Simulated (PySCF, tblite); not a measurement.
# C5H14BGeN: geometry, infrared bands and NMR shifts

What infrared bands and NMR shifts should C5H14BGeN (`[BH3-][N@+]1(C)CC[C](=C)[GeH2]1`) show?

Programs: tblite 0.8.0 and PySCF 2.14.0, with density-fitted response routines of our own. Each step states its level of theory. These are calculated values for one molecule in the gas phase, unless marked as measured. Atoms count from 0, in the outputs and in this text.

### Step 1. The starting structure

22 atoms, charge 0, multiplicity 1; geometry from: force field or distance geometry start.

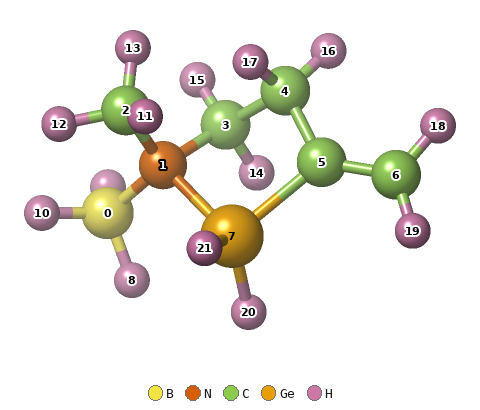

The starting geometry (boron yellow, nitrogen orange, carbon green, germanium amber, hydrogen pink), atoms numbered.

### Step 2. Optimising the geometry with GFN2-xTB

The job: settings as JSON, then the geometry in Å.

```
{"job": {"kind": "relax", "xc": "GFN2-xTB", "basis": "xTB"}, "charge": 0, "multiplicity": 1}
B     -2.070900    -0.164900     1.104300
N     -0.969200     0.024600     0.090700
C     -1.370200     0.508500    -1.182200
C     -0.144100    -1.187400    -0.060300
C      1.049000    -0.846800    -0.893700
C      1.810200     0.124900    -0.054200
C      3.120300     0.291700     0.079400
Ge     0.396300     1.131500     0.843700
H     -1.680700     0.186700     2.184200
H     -2.334100    -1.319300     1.211400
H     -3.031100     0.467100     0.793600
H     -0.806900     1.392900    -1.528800
H     -2.456600     0.848500    -1.084600
H     -1.348800    -0.281800    -1.955400
H      0.228700    -1.447300     0.972200
H     -0.770800    -2.005500    -0.481800
H      1.640500    -1.687600    -1.220700
H      0.675500    -0.217400    -1.750300
H      3.752900    -0.381700    -0.508100
H      3.507600     1.040400     0.747400
H      0.495700     0.972200     2.354000
H      0.296300     2.570100     0.338300
```

Started as:

```sh
OMP_NUM_THREADS=1 python probes_run.py task.json out
```

One launch serves the whole session: the jobs run in the order shown.

What it wrote:

```text
step      E/eV     max force
  0    -649.31386    2.627
  1    -649.59297    1.045
  2    -649.67732    0.635
  3    -649.74295    0.649
  4    -649.78295    0.481
  5    -649.81679    0.353
  6    -649.84938    0.404
  7    -649.87609    0.371
  8    -649.89825    0.409
  9    -649.91653    0.278
 10    -649.93211    0.280
 11    -649.94591    0.207
 12    -649.95776    0.278
 13    -649.96726    0.224
 14    -649.97537    0.188
 15    -649.98283    0.183
 16    -649.99043    0.217
 17    -649.99921    0.238
 18    -650.00946    0.241
 19    -650.02023    0.222
 20    -650.02981    0.278
 21    -650.03793    0.242
 22    -650.04562    0.211
 23    -650.05304    0.217
 24    -650.06064    0.287
 25    -650.06959    0.388
 26    -650.07987    0.352
 27    -650.09093    0.219
 28    -650.10317    0.228
 29    -650.11697    0.252
 30    -650.13111    0.379
 31    -650.14312    0.309
 32    -650.14152    0.489
 33    -650.16086    0.217
 34    -650.16898    0.203
 35    -650.18415    0.256
 36    -650.19478    0.275
 37    -650.20595    0.216
 38    -650.21327    0.176
 39    -650.21797    0.246
 40    -650.22393    0.173
 41    -650.23123    0.170
 42    -650.23873    0.164
 43    -650.24268    0.165
 44    -650.24729    0.143
 45    -650.25173    0.125
 46    -650.25645    0.149
 47    -650.25999    0.108
 48    -650.26234    0.096
 49    -650.26423    0.108
 50    -650.26643    0.106
 51    -650.26858    0.116
 52    -650.27021    0.102
 53    -650.27142    0.092
 54    -650.27261    0.083
 55    -650.27407    0.095
 56    -650.27580    0.100
 57    -650.27703    0.067
 58    -650.27772    0.061
 59    -650.27826    0.050
 60    -650.27890    0.064
 61    -650.27950    0.054
 62    -650.27992    0.044
 63    -650.28022    0.038
 64    -650.28054    0.037
 65    -650.28091    0.038
 66    -650.28122    0.036
 67    -650.28143    0.042
 68    -650.28160    0.040
 69    -650.28181    0.035
 70    -650.28205    0.032
 71    -650.28227    0.038
 72    -650.28246    0.036
 73    -650.28263    0.037
 74    -650.28278    0.024
 75    -650.28287    0.021
 76    -650.28293    0.016
 77    -650.28298    0.027
 78    -650.28304    0.028
 79    -650.28311    0.019
 80    -650.28317    0.013
 81    -650.28321    0.012
 82    -650.28324    0.014
 83    -650.28327    0.013
 84    -650.28330    0.009
```

Relaxation path: (not every step is listed)

```tsv
step	energy from step 0 (eV)	largest force (eV/Å)
0	0.0000	2.6267
1	-0.2791	1.0450
2	-0.3635	0.6352
3	-0.4291	0.6493
4	-0.4691	0.4807
5	-0.5029	0.3533
6	-0.5355	0.4036
7	-0.5622	0.3707
8	-0.5844	0.4091
15	-0.6690	0.1827
22	-0.7318	0.2113
29	-0.8031	0.2523
36	-0.8809	0.2747
43	-0.9288	0.1655
50	-0.9526	0.1059
57	-0.9632	0.0670
64	-0.9667	0.0365
71	-0.9684	0.0375
78	-0.9692	0.0281
79	-0.9692	0.0194
80	-0.9693	0.0134
81	-0.9694	0.0116
82	-0.9694	0.0136
83	-0.9694	0.0128
84	-0.9694	0.0086
```

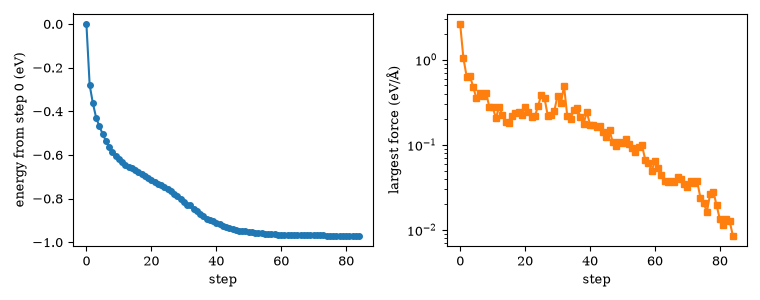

Energy and largest force along the relaxation.

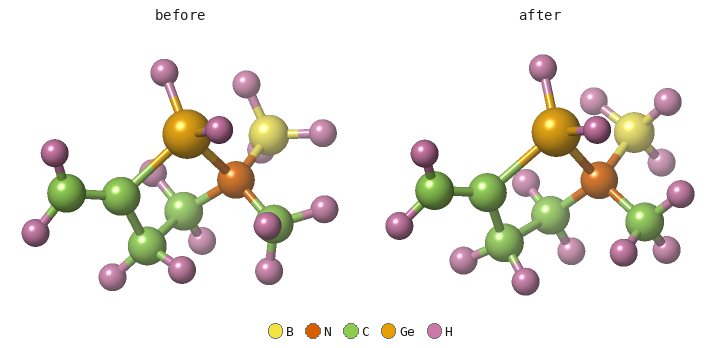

The geometry before (left) and after (right).

Distances of close pairs at the start and the end, largest changes first:

```tsv
bond	before (Å)	after (Å)	change (Å)
B0–N1	1.509	1.629	+0.120
C2–H12	1.143	1.089	-0.054
C3–C4	1.495	1.532	+0.037
N1–C2	1.420	1.456	+0.037
C3–H14	1.128	1.093	-0.035
C4–H17	1.127	1.095	-0.032
Ge7–H20	1.522	1.496	-0.026
C5–Ge7	1.954	1.975	+0.021
```

The next job starts from the end point, and lists it.

### Step 3. Harmonic vibrations with GFN2-xTB

The job: settings as JSON, then the geometry in Å.

```
{"job": {"kind": "ir", "xc": "GFN2-xTB", "basis": "xTB"}, "charge": 0, "multiplicity": 1}
B     -2.090060    -0.233622     1.171838
N     -0.906034     0.001044     0.077442
C     -1.481392     0.506346    -1.161318
C     -0.145481    -1.223401    -0.162692
C      1.213664    -0.910846    -0.796026
C      1.836370     0.223275    -0.025168
C      3.138058     0.444161     0.060790
Ge     0.364404     1.227606     0.826935
H     -1.546358    -0.686944     2.142759
H     -2.887591    -0.980456     0.694916
H     -2.532994     0.861621     1.391798
H     -0.712349     0.747419    -1.902892
H     -2.054243     1.404977    -0.938438
H     -2.163404    -0.234494    -1.579919
H      0.015371    -1.698174     0.808444
H     -0.732357    -1.908927    -0.778844
H      1.851197    -1.796257    -0.784780
H      1.085304    -0.612233    -1.841241
H      3.859483    -0.190902    -0.432555
H      3.535472     1.271998     0.624018
H      0.298275     1.206109     2.321478
H      0.044253     2.601085     0.282606
```

What it wrote:

```text
mode    cm-1     km/mol
  1      38.5      3.75
  2     161.0     21.21
  3     183.0      1.64
  4     214.4      1.83
  5     256.0      8.89
  6     265.6      2.66
  7     268.9      4.57
  8     304.1      8.47
  9     312.7      9.76
 10     357.3      4.26
 11     399.3      9.76
 12     467.9     46.51
 13     495.8     20.72
 14     512.3      4.55
 15     530.7      1.25
 16     558.4     25.28
 17     623.3    122.62
 18     677.2     33.62
 19     714.5     63.56
 20     792.9    197.80
 21     847.9     12.68
 22     886.1     43.71
 23     902.3     38.87
 24     907.3     29.81
 25     925.5     21.17
 26     985.8     38.58
 27    1010.8     15.11
 28    1046.1      8.69
 29    1095.9      9.60
 30    1119.8      3.36
 31    1146.8     43.46
 32    1163.2    222.90
 33    1182.3     14.57
 34    1193.2     42.50
 35    1236.4     45.42
 36    1251.3     18.15
 37    1263.4     30.85
 38    1290.6      0.54
 39    1322.2      2.27
 40    1407.1      0.11
 41    1411.5      1.12
 42    1462.6      4.62
 43    1472.2      2.02
 44    1482.4      4.89
 45    1493.5     12.29
 46    1686.5      0.42
 47    1912.7    276.61
 48    2041.2    308.81
 49    2325.5    320.24
 50    2366.2    215.19
 51    2442.2    234.42
 52    2921.7     35.49
 53    2935.5     35.22
 54    2961.6     41.21
 55    2970.0     26.53
 56    2987.5     37.92
 57    2995.7     33.91
 58    3017.1     14.30
 59    3065.3     34.91
 60    3106.2     22.80
```

The strongest bands and the atoms that carry them (share of the mass-weighted mode):

```tsv
cm⁻¹	km/mol	atoms
623	122.6	H21 58 %, H20 19 %
793	197.8	H21 51 %, H20 46 %
1163	222.9	H9 31 %, H10 26 %, H8 24 %, B0 11 %
1913	276.6	H21 90 %
2041	308.8	H20 90 %
2326	320.2	H8 46 %, H10 45 %
2366	215.2	H10 46 %, H8 45 %
2442	234.4	H9 90 %
```

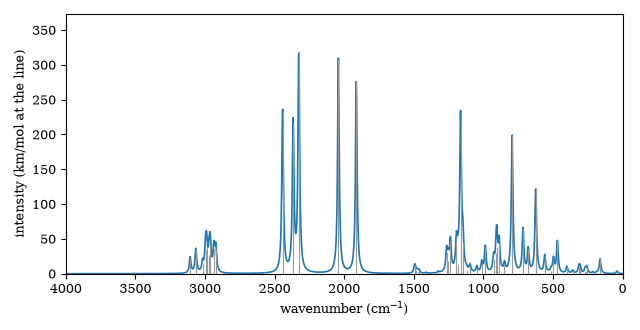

The infrared spectrum from these modes, unscaled. Lines are broadened to a width of 14 cm⁻¹ (Lorentzian).

### Step 4. Shielding tensors: PBE0/pcSseg-1

Same as in step 3 but for these lines:

```diff
@@ -1,2 +1,2 @@
-{"job": {"kind": "ir", "xc": "GFN2-xTB", "basis": "xTB"}, "charge": 0, "multiplicity": 1}
+{"job": {"kind": "nmr", "xc": "PBE0", "basis": "pcSseg-1"}, "charge": 0, "multiplicity": 1}
 B     -2.090060    -0.233622     1.171838
```

Method: GIAO PBE0/pcSseg-1 NMR shielding, non-relativistic, gas phase.

What it wrote:

```text
coarse grid: 78224 points
cycle   1  E = -2354.5605530622  dE =  2.116e-01  |g| = 9.613e-01  |ddm| = 4.212e+00
cycle   2  E = -2354.5492210887  dE =  1.133e-02  |g| = 9.757e-01  |ddm| = 1.322e+00
cycle   3  E = -2354.6658144500  dE = -1.166e-01  |g| = 9.082e-02  |ddm| = 7.388e-01
cycle   4  E = -2354.6667087009  dE = -8.943e-04  |g| = 4.260e-02  |ddm| = 1.142e-01
cycle   5  E = -2354.6671786550  dE = -4.700e-04  |g| = 1.255e-02  |ddm| = 4.517e-02
cycle   6  E = -2354.6672161772  dE = -3.752e-05  |g| = 3.110e-03  |ddm| = 1.302e-02
cycle   7  E = -2354.6672185644  dE = -2.387e-06  |g| = 5.575e-04  |ddm| = 2.939e-03
final grid: 166488 points
cycle   8  E = -2354.6671830257  dE = -1.672e-07  |g| = 6.270e-04  |ddm| = 3.737e-03
cycle   9  E = -2354.6671829657  dE =  6.002e-08  |g| = 8.207e-04  |ddm| = 1.380e-03
cycle  10  E = -2354.6671831190  dE = -1.533e-07  |g| = 1.064e-04  |ddm| = 7.383e-04
cycle  11  E = -2354.6671831216  dE = -2.601e-09  |g| = 2.209e-05  |ddm| = 1.104e-04
cycle  12  E = -2354.6671831217  dE = -1.110e-10  |g| = 7.309e-06  |ddm| = 2.587e-05
converged SCF energy = -2354.6671831217

GIAO shielding tensors (ppm)
atom      isotropic    diamagn.    paramagn.     s11        s22        s33       span
  0 B      116.087     188.647     -72.560     93.266    103.684    151.311     58.045
  1 N      215.328     324.786    -109.458    187.236    220.883    237.865     50.629
  2 C      140.527     247.492    -106.965    106.050    131.631    183.901     77.850
  3 C      123.706     248.018    -124.313     94.419    114.449    162.249     67.830
  4 C      147.149     248.707    -101.558    118.996    148.333    174.119     55.123
  5 C       30.694     265.668    -234.974    -70.153     26.760    135.477    205.630
  6 C       52.650     250.074    -197.423    -66.590     66.178    158.363    224.953
  7 Ge    1346.702    2756.670   -1409.968   1208.883   1286.351   1544.872    335.989
  8 H       29.645      31.323      -1.679     25.858     27.139     35.937     10.079
  9 H       29.589      30.811      -1.221     26.597     26.911     35.260      8.663
 10 H       29.445      31.133      -1.688     25.627     26.783     35.926     10.299
 11 H       29.044      31.320      -2.276     24.139     27.112     35.880     11.741
 12 H       28.738      30.332      -1.593     24.588     26.400     35.227     10.639
 13 H       29.490      30.142      -0.651     25.845     26.266     36.361     10.516
 14 H       28.431      32.130      -3.699     23.211     28.169     33.914     10.703
 15 H       29.058      31.924      -2.867     24.566     27.913     34.694     10.128
 16 H       29.227      31.362      -2.135     24.734     27.561     35.386     10.652
 17 H       28.796      31.504      -2.708     24.844     27.806     33.738      8.894
 18 H       25.273      29.452      -4.179     21.440     24.188     30.191      8.751
 19 H       25.830      29.957      -4.126     21.928     23.791     31.772      9.844
 20 H       26.204      29.861      -3.657     19.272     22.044     37.296     18.024
 21 H       26.616      30.238      -3.622     20.117     22.528     37.203     17.086
```

It took 96 s on 1 thread of Arm Neoverse N1, shared host; peak memory 0.97 GiB.

Shifts follow as δ = σ(reference) − σ, with reference shieldings (ppm) from runs at the same level and on the same kind of geometry: 1H TMS 31.72, 13C TMS 186.9, 15N NH3 267.7, 11B BF3·OEt2 100.1, 73Ge GeMe4 1331. The references are single molecules in the gas phase, so shifts against H2O, NH3, PH3, H3PO4 or CFCl3 are not on the usual liquid scales and can be off by tens of ppm. Atoms listed in one row are averaged.

```tsv
atoms	environment	σ (ppm)	δ (ppm)
C5	fully substituted alkene carbon	30.7	156.2
C6	terminal =CH2 carbon	52.7	134.3
C3	sp3 CH2 bonded to N	123.7	63.2
C2	methyl carbon bonded to N	140.5	46.4
C4	allylic sp3 CH2	147.1	39.8
H18	hydrogen on a terminal =CH2 carbon	25.27	6.44
H19	hydrogen on a terminal =CH2 carbon	25.83	5.89
H20	hydrogen on a germanium bonded to C, N, in a 5-membered ring	26.20	5.51
H21	hydrogen on a germanium bonded to C, N, in a 5-membered ring	26.62	5.10
H14	hydrogen on an sp3 CH2 bonded to N	28.43	3.29
H17	hydrogen on an allylic sp3 CH2	28.80	2.92
H15	hydrogen on an sp3 CH2 bonded to N	29.06	2.66
H11, H12, H13	hydrogen on a methyl carbon bonded to N	29.09	2.63
H16	hydrogen on an allylic sp3 CH2	29.23	2.49
H8, H9, H10	hydrogen on a boron bonded to N	29.56	2.16
B0	boron bonded to N, 3 H	116.1	-16.0
N1	donor nitrogen of a Lewis adduct	215.3	52.4
Ge7	germanium bonded to C, N, 2 H, in a 5-membered ring	1347	-16
```

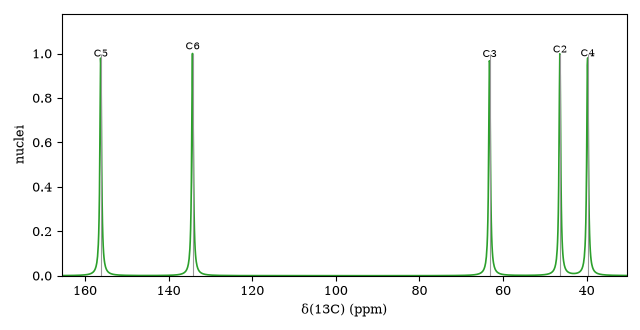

13C lines at the computed shifts, without couplings. Lines are broadened to a width of 0.47 ppm (Lorentzian).

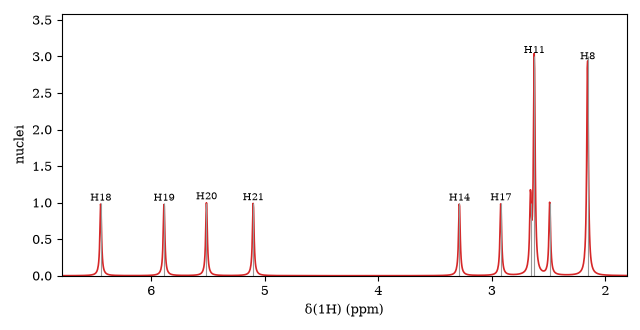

1H lines at the computed shifts, without couplings. Lines are broadened to a width of 0.02 ppm (Lorentzian).

Charges from the same density, by scheme (e):

```tsv
atoms	Mulliken	IAO	Hirshfeld	ESP fit
B0	-0.04	-0.41	-0.11	-0.15
N1	-0.87	-0.22	-0.04	0.13
C2	-0.06	-0.30	-0.06	-0.57
C3	0.01	-0.15	-0.01	-0.24
C4	-0.11	-0.27	-0.08	-0.10
C5	-0.62	-0.22	-0.08	-0.02
C6	-0.07	-0.30	-0.10	-0.52
Ge7	0.71	0.74	0.43	0.40
```

IAO charges:

B0 -0.41; N1 -0.22; C2 -0.30; C3 -0.15; C4 -0.27; C5 -0.22; C6 -0.30; Ge7 0.74; H8 -0.03; H9 -0.02; H10 -0.03; H11 0.13; H12 0.16; H13 0.16; H14 0.16; H15 0.15; H16 0.16; H17 0.15; H18 0.15; H19 0.15; H20 -0.05; H21 -0.08

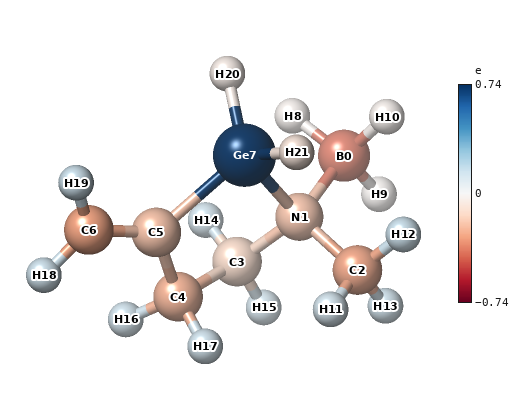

IAO charges, as colours on the atoms.

Mayer bond orders: B0–N1 0.58, N1–C2 0.90, N1–C3 0.88, C3–C4 1.03, C4–C5 0.98, C5–C6 2.04, C5–Ge7 0.81, Ge7–N1 0.66.

Ring of atoms N1, C3, C4, C5, Ge7: NICS(0) -3.6, NICS(1) -2.9, NICS(1)zz -1.4 ppm (means of both faces).

### Step 5. Outcome

| quantity | value |
| --- | --- |
| strongest single infrared mode (GFN2-xTB) | 2326 cm⁻¹, 320 km/mol |
| zero-point energy (GFN2-xTB) | 110.6 kcal/mol |
| 13C shifts against TMS (PBE0/pcSseg-1) | 156.2, 134.3, 63.2, 46.4, 39.8 ppm |
| 1H shifts against TMS (PBE0/pcSseg-1, means over atoms taken as alike) | 6.44, 5.89, 5.51, 5.10, 3.29, 2.92, 2.66, 2.63, 2.49, 2.16 ppm |
| 11B shifts against BF3·OEt2 (PBE0/pcSseg-1) | -16.0 ppm |
| 15N shifts against NH3 (PBE0/pcSseg-1) | 52.4 ppm |
| 73Ge shifts against GeMe4 (PBE0/pcSseg-1) | -16 ppm |

What this shows: The optimisation took 84 steps and gained 0.969 eV; among the close pairs (by a distance rule), B0–N1 changed most, from 1.509 to 1.629 Å. No mode is imaginary among the 60: a minimum at this level. The strongest single mode, at 2326 cm⁻¹, moves mainly H8 and H10. GFN2-xTB is a fitted tight-binding method: band positions and strengths are rough. Its intensities can rank the bands wrongly. C5 (fully substituted alkene carbon) lies farthest downfield among carbon, at 156.2 ppm; the olefinic region. At PBE0/pcSseg-1: The widest tensor belongs to Ge7: span 336 ppm, with a paramagnetic part of -1410 ppm. Spin-orbit coupling is left out, which matters for shieldings and couplings at and beside the heavy atoms.
